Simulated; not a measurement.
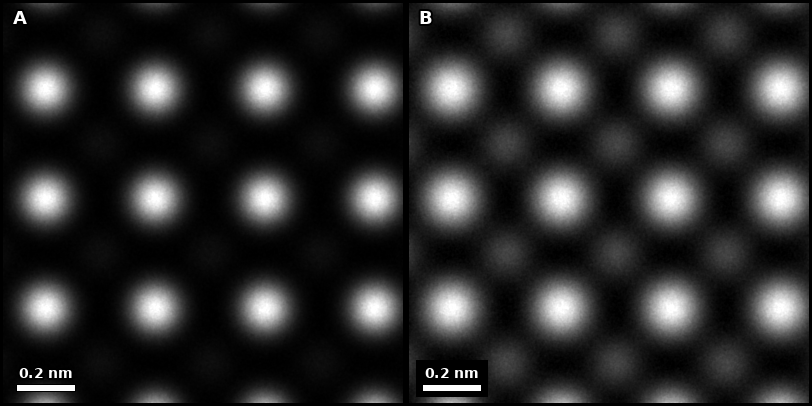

Two simulated images of the same area of AcS (Pm-3m, No. 221) along [001], with a probe of 1.30 Å. One is incoherent Z contrast (Z^1.7 per atom), the other the projected potential of neutral atoms blurred by the probe (iDPC-like, thin sample). Brightness is counted from the darkest point of the image. Shot noise was added. Atomic positions: the input geometry of a calculation; the starting structure was generated, so it need not be a known form of this composition.

> Which panel is which, and how can one tell?

A is the Z-contrast image and B the potential image. The columns of 1 S per repeat reach about 5 % of the brightest peak (1 Ac) in A but about 26 % in B, mainly since the potential grows much more slowly with atomic number. The S columns show clearly in B alone.

The PBE single point behind this (2 atoms in its input) took 3 s on 2 threads (processor not recorded). The program was a development build.
